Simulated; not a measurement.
Geometry relaxation of CH$_{5}$AlCl$_{2}$

- system: CH$_{5}$AlCl$_{2}$
- method: RKS PBE0-D4/def2-SVP

The input holds or restrains some coordinates. Figures and captions count atoms from 1; the log counts them from 0 in places.

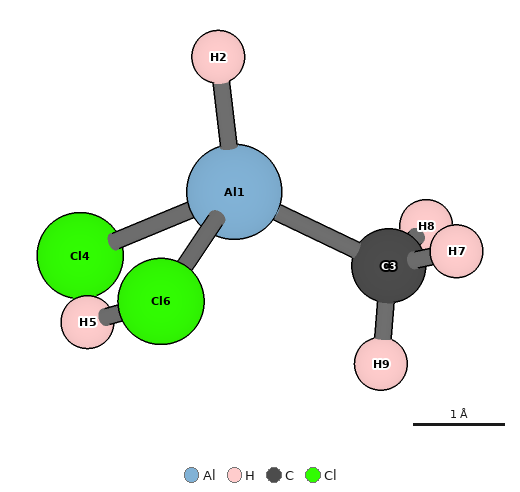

The starting structure (ball-and-stick view, seen at a tilt; atoms are numbered from 1 in the order of the input). Sticks mark near contacts. Bond lengths as drawn: Al–C 1.95 Å, Al–Cl 2.21 to 2.22 Å, Al–H 1.58 Å, Cl–H 1.20 Å and C–H 1.10 Å.

**Key numbers**

| quantity | value |
| --- | --- |
| outcome | converged under the restraints of the input |
| total energy | −32739.2715 eV |
| mean-field energy | −32739.0923 eV |
| largest force (length of the vector) at the end, held atoms and coordinates included | 4.992 eV/Å |
| hardware | 1 thread of Arm Neoverse V2, 24 GiB of memory available, shared host |
| wall time | 10 s |
| peak memory | 0.17 GiB |

**Input**
```yaml
crystal:
  periodic: [false, false, false]
  atoms:
    - { symbol: Al, position_ang: [0.304737, 0.461237, 0.496618] }
    - { symbol: H, position_ang: [1.535248, 1.316236, 1.007733] }
    - { symbol: C, position_ang: [-0.10028, 0.121161, -1.379233] }
    - { symbol: Cl, position_ang: [-1.468202, 0.655302, 1.799288] }
    - { symbol: H, position_ang: [-0.353479, -1.194176, 1.990034] }
    - { symbol: Cl, position_ang: [0.629954, -1.53881, 1.401056] }
    - { symbol: H, position_ang: [0.785023, -0.245235, -1.926322] }
    - { symbol: H, position_ang: [-0.428068, 1.045296, -1.884172] }
    - { symbol: H, position_ang: [-0.905033, -0.621013, -1.505105] }
basis:
  gaussian: { orbitals: def2-SVP }
hamiltonian:
  xc: pbe0
  dispersion: d4
output:
  forces: true
relax:
  f_tol: 0.02
  max_steps: 50
  escape_saddle: false
  constraints: [{ distance: [0, 5] }, { distance: [4, 5] }]
scf:
  lower_state_search: "off"
```

Launched with:
```bash
dft run input.yaml --threads 1 --pin off --max-ram 2560MiB --backend cpu --events-out ev --progress --plain --runs-dir out
```

**The program's output**
```
The last accepted step is kept in [file] (removed where the run ends without a failure and the disk answers)
Engine: dft, aarch64-unknown-linux-gnu
Functional definition: PBE0
  parameter a = 0.25
  parameter kappa = 0.804
  parameter beta = 0.06672455060314922
  exchange = (1 - a)*pbe_x(kappa = kappa, mu = beta*pi^2/3) + a*exact_x
  correlation = pbe_c(beta = beta)
these checks for a lower state are left out or cut short: stability, starts, cluster_reference, orbital_swaps, neighbouring_geometries, increment
951 factors; integrals over basis functions are off by at most 4.0e-4 eV
mean field evaluation 1: about -32733.9701 eV, gradient 4.5e1 eV
mean field evaluation 2: about -32732.2150 eV, gradient 4.9e1 eV
mean field evaluation 4: about -32739.0445 eV, gradient 1.2e0 eV
mean field evaluation 8: about -32739.0625 eV, gradient 1.4e-2 eV
mean field evaluation 16: about -32739.0625 eV, gradient 4.2e-6 eV
mean field -32739.06249684 eV, -1203.1383554254 hartree, gradient 4.2e-6 eV, S^2 0.000000; 0 other end points of the search recorded, 0 dependent functions left out
the calculation of the forces begins
reference -32739.06252418 eV, -1203.1383564300 hartree; 29, 29 occupied and 64, 64 virtual orbitals, 951 factors
relax step   1: F+E_penalty+E_count = -32739.24206567 eV  Δ(F+E_penalty+E_count) = +0.000e0 eV  max|allowed force component| = 1.679e-1 eV/Å  Δτ_max = 0.0000 Å  (13 SCF iters, accepted)
  distance Al 0 - Cl 5 held at 2.219000 Å   reaction = -2.2292e0 eV/Å
  distance H 4 - Cl 5 held at 1.197000 Å   reaction = -4.8408e0 eV/Å
these checks for a lower state are left out or cut short: stability, starts, cluster_reference, orbital_swaps, neighbouring_geometries, increment
951 factors; integrals over basis functions are off by at most 3.4e-4 eV
mean field -32739.08343923 eV, -1203.1391250441 hartree, gradient 2.5e-6 eV, S^2 0.000000; 0 other end points of the search recorded, 0 dependent functions left out
the calculation of the forces begins
reference -32739.08346663 eV, -1203.1391260510 hartree; 29, 29 occupied and 64, 64 virtual orbitals, 951 factors
relax step   2: F+E_penalty+E_count = -32739.26261593 eV  Δ(F+E_penalty+E_count) = -2.055e-2 eV  max|allowed force component| = 1.748e-1 eV/Å  Δτ_max = 0.0810 Å  (17 SCF iters, accepted)
  distance Al 0 - Cl 5 held at 2.219000 Å   reaction = -2.2616e0 eV/Å
  distance H 4 - Cl 5 held at 1.197000 Å   reaction = -4.5531e0 eV/Å
these checks for a lower state are left out or cut short: stability, starts, cluster_reference, orbital_swaps, neighbouring_geometries, increment
951 factors; integrals over basis functions are off by at most 3.4e-4 eV
mean field -32739.09184560 eV, -1203.1394339723 hartree, gradient 2.5e-6 eV, S^2 0.000000; 0 other end points of the search recorded, 0 dependent functions left out
the calculation of the forces begins
reference -32739.09187304 eV, -1203.1394349807 hartree; 29, 29 occupied and 64, 64 virtual orbitals, 951 factors
relax step   3: F+E_penalty+E_count = -32739.27110344 eV  Δ(F+E_penalty+E_count) = -8.488e-3 eV  max|allowed force component| = 5.758e-2 eV/Å  Δτ_max = 0.0988 Å  (17 SCF iters, accepted)
  distance Al 0 - Cl 5 held at 2.219000 Å   reaction = -2.3008e0 eV/Å
  distance H 4 - Cl 5 held at 1.197000 Å   reaction = -4.3740e0 eV/Å
these checks for a lower state are left out or cut short: stability, starts, cluster_reference, orbital_swaps, neighbouring_geometries, increment
951 factors; integrals over basis functions are off by at most 3.4e-4 eV
mean field evaluation 32: about -32739.0915 eV, gradient 5.8e-1 eV
mean field -32739.09225853 eV, -1203.1394491474 hartree, gradient 2.4e-6 eV, S^2 0.000000; 0 other end points of the search recorded, 0 dependent functions left out
the calculation of the forces begins
reference -32739.09228596 eV, -1203.1394501553 hartree; 29, 29 occupied and 64, 64 virtual orbitals, 951 factors
relax step   4: F+E_penalty+E_count = -32739.27145914 eV  Δ(F+E_penalty+E_count) = -3.557e-4 eV  max|allowed force component| = 1.234e-2 eV/Å  Δτ_max = 0.0099 Å  (13 SCF iters, accepted)
  distance Al 0 - Cl 5 held at 2.219000 Å   reaction = -2.3068e0 eV/Å
  distance H 4 - Cl 5 held at 1.197000 Å   reaction = -4.3472e0 eV/Å
```

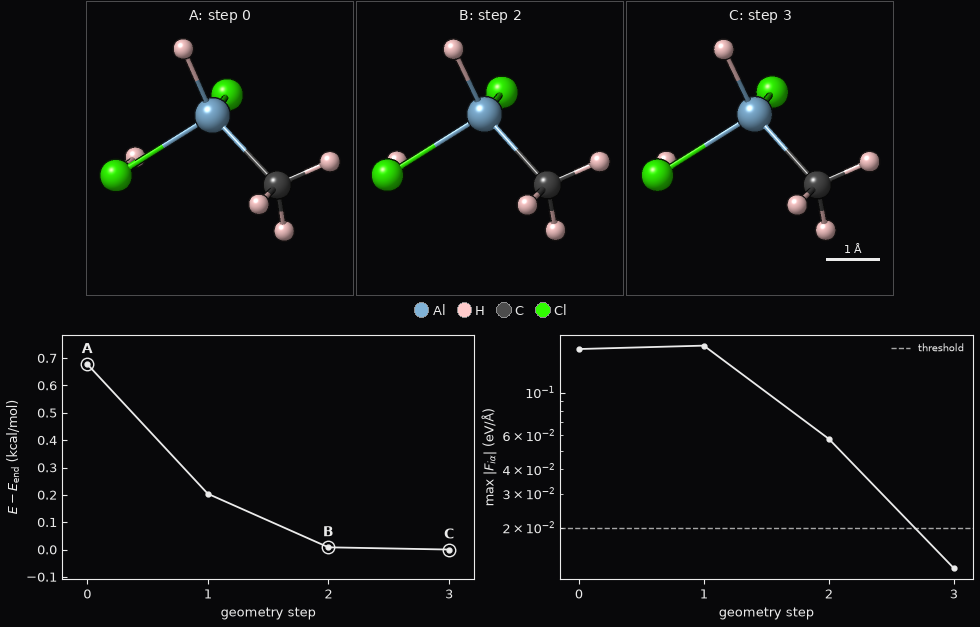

Frames of the restrained relaxation (ball-and-stick view, seen at a tilt) above the curves, on which the letters mark them (the first geometry is step 0 here and step 1 in the log).

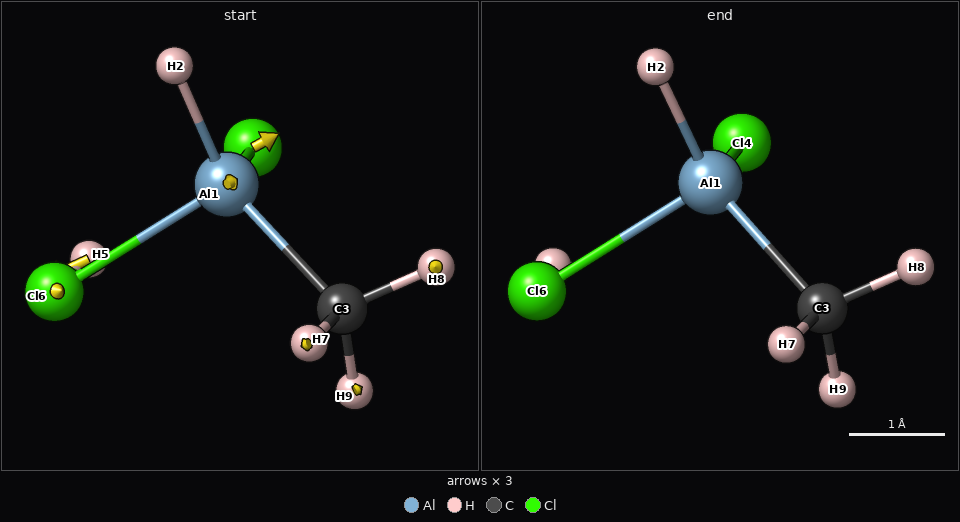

Before (left) and after (right) the restrained relaxation, at one scale (ball-and-stick view, seen at a tilt). The yellow arrows give the displacements, magnified 3 times. The atom that moves furthest after the best rigid fit is H5 (0.19 Å). Largest moves by element: H 0.19 Å, Cl 0.11 Å, Al 0.06 Å. C stays in place. Among the contacts that change: Al1–Cl4 2.209 → 2.178 Å. Among the angles that change: Al1–Cl6–H5 79.7° → 88.0°, Cl4–Al1–Cl6 87.5° → 91.8°, H2–Al1–Cl6 104.0° → 101.7°. The energy falls by 0.68 kcal/mol in 3 geometry steps. Largest force component: 0.17 eV/Å at the start, 0.012 eV/Å at the end. (Atoms are counted from 1 in the order of the input.)

```
Total energy: -32739.27148657 eV, -1203.1460356563 hartree
Atom 0 at     0.255984     0.495673     0.504601 Å, force    -0.402910     2.091377    -0.892146 eV/Å
Atom 1 at     1.523938     1.312011     0.999297 Å, force    -0.001521     0.000753     0.003334 eV/Å
Atom 2 at    -0.101815     0.125196    -1.376813 Å, force    -0.005024    -0.003769    -0.009195 eV/Å
Atom 3 at    -1.503950     0.753193     1.760826 Å, force    -0.005521     0.001090     0.010258 eV/Å
Atom 4 at    -0.293964    -1.353205     2.069424 Å, force    -3.448117     0.580271     2.583151 eV/Å
Atom 5 at     0.655422    -1.513258     1.358187 Å, force     3.862311    -2.668021    -1.697080 eV/Å
Atom 6 at     0.783130    -0.275096    -1.900968 Å, force    -0.002989     0.001372     0.007007 eV/Å
Atom 7 at    -0.391732     1.049265    -1.905353 Å, force     0.002841    -0.003411     0.000697 eV/Å
Atom 8 at    -0.927113    -0.593781    -1.509303 Å, force     0.000931     0.000338    -0.006025 eV/Å
Dipole moment:     0.205957    -0.682727     0.071286 e Å
Checks for a lower state left out: stability, starts, cluster_reference, orbital_swaps, neighbouring_geometries, increment
```

**Trajectory as extended XYZ (Å, eV, eV/Å), 4 frames, from step=1 to step=4**
```
9
Properties=species:S:1:pos:R:3:forces:R:3 step=1 energy=-32739.24207
Al    0.3047    0.4612    0.4966   -0.4834   2.0367  -0.8397
H     1.5352    1.3162    1.0077    0.0382  -0.0148   0.0013
C    -0.1003    0.1212   -1.3792    0.0402  -0.0242   0.0113
Cl   -1.4682    0.6553    1.7993   -0.0338   0.1679  -0.0744
H    -0.3535   -1.1942    1.9900   -3.9156   1.2270   2.4361
Cl    0.6300   -1.5388    1.4011    4.3635  -3.3946  -1.5247
H     0.7850   -0.2452   -1.9263   -0.0012  -0.0007  -0.0163
H    -0.4281    1.0453   -1.8842    0.0025   0.0041   0.0056
H    -0.9050   -0.6210   -1.5051   -0.0103  -0.0015   0.0008
9
Properties=species:S:1:pos:R:3:forces:R:3 step=2 energy=-32739.26262
Al    0.2817    0.4749    0.5014   -0.5532   2.1091  -0.7944
H     1.5297    1.3087    1.0103    0.0169  -0.0031  -0.0009
C    -0.1018    0.1211   -1.3765    0.0256  -0.0127  -0.0057
Cl   -1.4988    0.7134    1.7818    0.1654  -0.0141  -0.1211
H    -0.3196   -1.2621    2.0182   -3.7043   0.9406   2.5022
Cl    0.6529   -1.5312    1.3744    4.0633  -3.0219  -1.5746
H     0.7833   -0.2618   -1.9133   -0.0068   0.0029  -0.0016
H    -0.4107    1.0467   -1.8911   -0.0008  -0.0042  -0.0007
H    -0.9168   -0.6096   -1.5054   -0.0060   0.0034  -0.0032
9
Properties=species:S:1:pos:R:3:forces:R:3 step=3 energy=-32739.27110
Al    0.2634    0.4955    0.5008   -0.4537   2.0789  -0.8354
H     1.5267    1.3125    1.0054    0.0036   0.0006  -0.0134
C    -0.1023    0.1249   -1.3783    0.0188  -0.0028  -0.0200
Cl   -1.5006    0.7461    1.7611    0.0130   0.0151  -0.0127
H    -0.3001   -1.3460    2.0666   -3.4745   0.6111   2.5645
Cl    0.6531   -1.5121    1.3620    3.8986  -2.7052  -1.6840
H     0.7825   -0.2726   -1.9054   -0.0127   0.0066   0.0035
H    -0.3971    1.0489   -1.9044    0.0043  -0.0093  -0.0021
H    -0.9256   -0.5971   -1.5079    0.0026   0.0051  -0.0004
9
Properties=species:S:1:pos:R:3:forces:R:3 step=4 energy=-32739.27146
Al    0.2560    0.4957    0.5046   -0.4029   2.0914  -0.8921
H     1.5239    1.3120    0.9993   -0.0015   0.0008   0.0033
C    -0.1018    0.1252   -1.3768   -0.0050  -0.0038  -0.0092
Cl   -1.5039    0.7532    1.7608   -0.0055   0.0011   0.0103
H    -0.2940   -1.3532    2.0694   -3.4481   0.5803   2.5832
Cl    0.6554   -1.5133    1.3582    3.8623  -2.6680  -1.6971
H     0.7831   -0.2751   -1.9010   -0.0030   0.0014   0.0070
H    -0.3917    1.0493   -1.9054    0.0028  -0.0034   0.0007
H    -0.9271   -0.5938   -1.5093    0.0009   0.0003  -0.0060
```
